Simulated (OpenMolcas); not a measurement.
## Run report: SiNH4O, excited-state calculation (part 1 of 3)

- system: SiNH4O, multiplicity 2, SMILES N[SiH]O
- method: NEVPT2/ANO-XS-VDZ, DKH2 (OpenMolcas 26.06)

The geometry comes from this level: PBE0-D4/def2-TZVP.

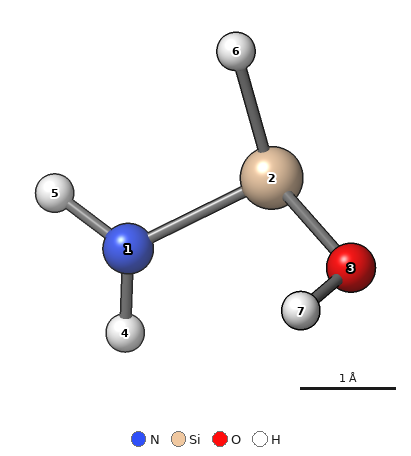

The structure as given in the input (ball-and-stick view, seen at a tilt; atoms are numbered from 1 in the order of the input). Bond lengths as drawn: H–N 1.01 Å, H–O 0.96 Å, H–Si 1.50 Å, N–Si 1.72 Å and O–Si 1.65 Å.

### Input
```
>>> EXPORT MOLCAS_PRINT=2

&gateway
  coord
  7
  bohr
  N     -1.31317068     1.03613683    -1.08697047
  Si     0.55387873     0.30046645     1.47644302
  O      3.06683653    -1.27065185     0.51079297
  H     -0.67255353     2.20738909    -2.44681739
  H     -3.18570030     1.27216363    -0.81806244
  H     -1.13213492    -1.25080972     3.14582708
  H      2.79849542    -2.42338478    -0.86738429
  basis
  ANO-XS-VDZ
  group
  NoSym

&seward
  relativistic
  R02E00

&rasscf
  fileorb
  $CurrDir/step2.RasOrb
  spin
  2
  nactel
  7 0 0
  inactive
  13
  ras2
  6
  ciroot
  3 3 1
  orblisting
  Few
  orbappear
  Compact

&caspt2
  sc-nevpt2
  multistate
  all
```

Run as:
```bash
export MOLCAS_MEM=1860
pymolcas step6.inp > step6.log
```

### Output
```
--- Start Module: gateway ---

                                              &GATEWAY

                       available to each process: 1.9 GB of memory, 1 thread

++    Symmetry information:
      ---------------------

                    Character Table for C1

                             E
                    a        1  x, y, xy, Rz, z, xz, Ry, yz, Rx, I
--

++    Basis set information:
      ----------------------

      Basis set label: N.ANO-XS...3S2P.

      Electronic valence basis set:
      ------------------
      Associated Effective Charge   7.000000 au
      Associated Actual Charge      7.000000 au
      Nuclear Model: Finite nucleus - Gaussian distribution
        Gaussian exponent, Xi/bohr**(-2):  6.28656E+08

      Shell  nPrim  nBasis  Cartesian Spherical Contaminant
         s       8       3        X
         p       4       2        X

      Basis set label: SI.ANO-XS...4S3P.

      Electronic valence basis set:
      ------------------
      Associated Effective Charge  14.000000 au
      Associated Actual Charge     14.000000 au
      Nuclear Model: Finite nucleus - Gaussian distribution
        Gaussian exponent, Xi/bohr**(-2):  4.34677E+08

      Shell  nPrim  nBasis  Cartesian Spherical Contaminant
         s      11       4        X
         p       7       3        X

      Basis set label: O.ANO-XS...3S2P.

      Electronic valence basis set:
      ------------------
      Associated Effective Charge   8.000000 au
      Associated Actual Charge      8.000000 au
      Nuclear Model: Finite nucleus - Gaussian distribution
        Gaussian exponent, Xi/bohr**(-2):  5.86314E+08

      Shell  nPrim  nBasis  Cartesian Spherical Contaminant
         s       8       3        X
         p       4       2        X

      Basis set label: H.ANO-XS...2S.

      Electronic valence basis set:
      ------------------
      Associated Effective Charge   1.000000 au
      Associated Actual Charge      1.000000 au
      Nuclear Model: Finite nucleus - Gaussian distribution
        Gaussian exponent, Xi/bohr**(-2):  2.12482E+09

      Shell  nPrim  nBasis  Cartesian Spherical Contaminant
         s       4       2        X
--

++    Molecular structure info:
      -------------------------

                    ************************************************
                    **** Cartesian Coordinates / bohr, angstrom ****
                    ************************************************

     Center  Label                x              y              z                     x              y              z
        1      N1              -1.313171       1.036137      -1.086970             -0.694900       0.548300      -0.575200
        2      SI2              0.553879       0.300466       1.476443              0.293100       0.159000       0.781300
        3      O3               3.066837      -1.270652       0.510793              1.622900      -0.672400       0.270300
        4      H4              -0.672554       2.207389      -2.446817             -0.355900       1.168100      -1.294800
        5      H5              -3.185700       1.272164      -0.818062             -1.685800       0.673200      -0.432900
        6      H6              -1.132135      -1.250810       3.145827             -0.599100      -0.661900       1.664700
        7      H7               2.798495      -2.423385      -0.867384              1.480900      -1.282400      -0.459000

                    ***************************************
                    *    InterNuclear Distances / bohr    *
                    ***************************************

               1 N1            2 SI2           3 O3            4 H4            5 H5            6 H6
    1 N1       0.000000
    2 SI2      3.255484        0.000000
    3 O3       5.201787        3.117026        0.000000
    4 H4       1.905625        4.531276        5.901463        0.000000
    5 H5       1.906407        4.493707        6.879388        3.137419        0.000000
    6 H6       4.814507        2.834774        4.957334        6.591512        5.127860        0.000000
    7 H7       5.377946        4.236885        1.816638        5.998905        7.033499        5.738524

               7 H7
    7 H7       0.000000

                    *******************************************
                    *    InterNuclear Distances / angstrom    *
                    *******************************************

               1 N1            2 SI2           3 O3            4 H4            5 H5            6 H6
    1 N1       0.000000
    2 SI2      1.722728        0.000000
    3 O3       2.752667        1.649459        0.000000
    4 H4       1.008413        2.397848        3.122920        0.000000
    5 H5       1.008827        2.377967        3.640416        1.660250        0.000000
    6 H6       2.547727        1.500098        2.623308        3.488078        2.713547        0.000000
    7 H7       2.845887        2.242063        0.961323        3.174484        3.721967        3.036696

               7 H7
    7 H7       0.000000

                    **************************************
                    *    Valence Bond Angles / degree    *
                    **************************************
                          Atom centers                 Phi
                      4 H4       1 N1       5 H5       110.78
--

            Nuclear Potential Energy            111.03366884 au

--- Stop Module: gateway /rc=_RC_ALL_IS_WELL_ ---

--- Start Module: seward ---

                                              &SEWARD

                       available to each process: 1.9 GB of memory, 1 thread

               SEWARD will generate:
                  Multipole Moment integrals up to order  2
                  Kinetic Energy integrals
                  Nuclear Attraction integrals (finite nuclei - Gaussian type)
                  One-Electron Hamiltonian integrals
                  Velocity integrals
                  Relativistic Douglas-Kroll-Hess integrals:
                    - Parametrization         : EXP
                    - DKH order of Hamiltonian: 2
                    - DKH order of Properties : 0
                         - multipole moment operators
                         - electric potential operators
                         - contact operators
                  Orbital angular momentum around (  0.7088   0.0386   0.5364 )
                  Velocity quadrupole around (  0.7088   0.0386   0.5364 )
                  Two-Electron Repulsion integrals

                   Integrals are discarded if absolute value <: 1.00E-14
                   Integral cutoff threshold is set to       <: 1.00E-16

            Nuclear Potential Energy            111.03366884 au

      Basis set specifications :
      Symmetry species         a
      Basis functions           39

--- Stop Module: seward /rc=_RC_ALL_IS_WELL_ ---
--- Module seward spent 2 seconds ---

--- Start Module: rasscf ---

                                              &RASSCF

                       available to each process: 1.9 GB of memory, 1 thread

      Header of the ONEINT file:
      --------------------------

      OrdInt status: non-squared

      Cartesian coordinates in angstrom:
      -----------------------------------------------------
      No.  Label        X            Y            Z
      -----------------------------------------------------
       1   N1        -0.69490000   0.54830000  -0.57520000
       2   SI2        0.29310000   0.15900000   0.78130000
       3   O3         1.62290000  -0.67240000   0.27030000
       4   H4        -0.35590000   1.16810000  -1.29480000
       5   H5        -1.68580000   0.67320000  -0.43290000
       6   H6        -0.59910000  -0.66190000   1.66470000
       7   H7         1.48090000  -1.28240000  -0.45900000
      -----------------------------------------------------
      Nuclear repulsion energy =  111.03366884

++    Wave function specifications:
      -----------------------------

      Number of closed shell electrons          26
      Number of electrons in active shells       7
      Max number of holes in RAS1 space          0
      Max nr of electrons in RAS3 space          0
      Number of inactive orbitals               13
      Number of active orbitals                  6
      Number of secondary orbitals              20
      Spin quantum number                      0.5
      State symmetry                             1
--

++    Orbital specifications:
      -----------------------

      Symmetry species                           1
                                                 a
      Frozen orbitals                            0
      Inactive orbitals                         13
      Active orbitals                            6
      RAS1 orbitals                              0
      RAS2 orbitals                              6
      RAS3 orbitals                              0
      Secondary orbitals                        20
      Deleted orbitals                           0
      Number of basis functions                 39
--

++    CI expansion specifications:
      ----------------------------

      Number of CSFs                           210
      Number of determinants                   300
      Number of root(s) required                 3
      Root chosen for geometry opt.              3
      CI roots used                              1     2     3
      weights                                0.333 0.333 0.333
      highest root included in the CI            3
      max. size of the explicit Hamiltonian    200
--

++    Optimization specifications:
      ----------------------------

      RASSCF algorithm: Conventional
      Maximum number of macro iterations       200
      Maximum number of SX iterations          100
      Threshold for RASSCF energy            1.000E-08
      Threshold for max MO rotation          1.000E-01
      Threshold for max BLB element          1.000E-04
      Level shift parameter                  5.000E-01
      Make Quasi-Newton update
--

      The MO-coefficients are taken from the file:
      step2.RasOrb
      Title: RASSCF average (pseudo-natural) orbitals

      Total molecular charge    0.00

      ************************************************************************************************************************
      *                                            Wave function control section                                             *
      ************************************************************************************************************************

                                         RASSCF iterations: Energy and convergence statistics
                                         ----------------------------------------------------

          iter iter root      energy       change     param      element    value   shift minimum  type update hh:mm:ss
 Nr of preliminary CI iterations:   2
        1   1    4    0  -421.04219256    0.00E+00  -4.41E-05   17  24 1  2.00E-05   0.31   0.00    SX    NO    0:00:00
        2   1    4    0  -421.04219256   -2.46E-09  -2.19E-05   17  24 1  1.14E-05   0.31   0.00    SX    NO    0:00:00
        3   1    4    0  -421.04219256   -6.87E-10  -1.15E-05   17  24 1  6.65E-06   0.31   0.00    SX    NO    0:00:00
        4   4    4    0  -421.04219299   -4.31E-07* -2.63E-05   16  24 1 -8.51E-06   0.31   0.00    SX    NO    0:00:00
        5   1    4    0  -421.04219299   -7.87E-10  -1.83E-05   16  24 1 -4.84E-06   0.31   1.64    QN   YES    0:00:00
      Convergence after  5 iterations
        6   1    4    0  -421.04219299   -2.32E-10  -1.83E-05   17  24 1 -1.20E-06   0.31   1.64    QN   YES    0:00:00

      ************************************************************************************************************************
                                                      Wave function printout:
                       occupation of active orbitals, and spin coupling of open shells (u,d: Spin up or down)
      ************************************************************************************************************************

      Note: transformation to natural orbitals
      has been made, which may change the order of the CSFs.

      printout of CI-coefficients larger than  0.05 for root  1
      energy=    -421.196166
      conf/sym  111111     Coeff  Weight
             1  222u00  -0.67850 0.46037
             4  22u200   0.61832 0.38232
            13  2u2200  -0.36216 0.13116

      printout of CI-coefficients larger than  0.05 for root  2
      energy=    -420.993237
      conf/sym  111111     Coeff  Weight
             1  222u00   0.71215 0.50716
             2  2220u0  -0.08114 0.00658
             3  22200u  -0.08943 0.00800
             4  22u200   0.57077 0.32578
            13  2u2200  -0.35738 0.12772
            15  2u2ud0   0.06397 0.00409
            23  u22du0  -0.06038 0.00365

      printout of CI-coefficients larger than  0.05 for root  3
      energy=    -420.937176
      conf/sym  111111     Coeff  Weight
             4  22u200  -0.50940 0.25949
            13  2u2200  -0.84398 0.71230

      Natural orbitals and occupation numbers for root  1
      sym 1:   1.981098   1.999774   1.002686   1.979698   0.020039   0.016704

      Natural orbitals and occupation numbers for root  2
      sym 1:   1.999051   1.984520   1.974806   1.006607   0.023253   0.011762

      Natural orbitals and occupation numbers for root  3
      sym 1:   1.976917   1.004413   1.998541   1.980970   0.020895   0.018264

      ************************************************************************************************************************
      *                                                    Final results                                                     *
      ************************************************************************************************************************

++    Final optimization conditions:
      ------------------------------

      Average CI energy                            -421.04219299
      RASSCF energy for state  3                   -420.93717577
      Super-CI energy                                -0.00000000
      RASSCF energy change                            0.00000000
      Max change in MO coefficients               5.140E-05
      Max non-diagonal density matrix element    -1.834E-05
      Maximum BLB matrix element                 -1.199E-06
      (orbital pair  17,  24 in symmetry   1)
      Norm of electronic gradient            1.597E-01
--

      Final state energy(ies):
      ------------------------

::    RASSCF root number  1 Total energy:   -421.19616597
::    RASSCF root number  2 Total energy:   -420.99323724
::    RASSCF root number  3 Total energy:   -420.93717577

++    Molecular orbitals:
      -------------------

      Pseudonatural active orbitals and approximate occupation numbers

      MOLECULAR ORBITALS FOR SYMMETRY SPECIES 1: a
```

Timing: the OpenMolcas run behind this (7 atoms in its input) needed 9.6 s of wall time on one thread of AMD EPYC 7R43 (Zen 3). The host was shared with other jobs.
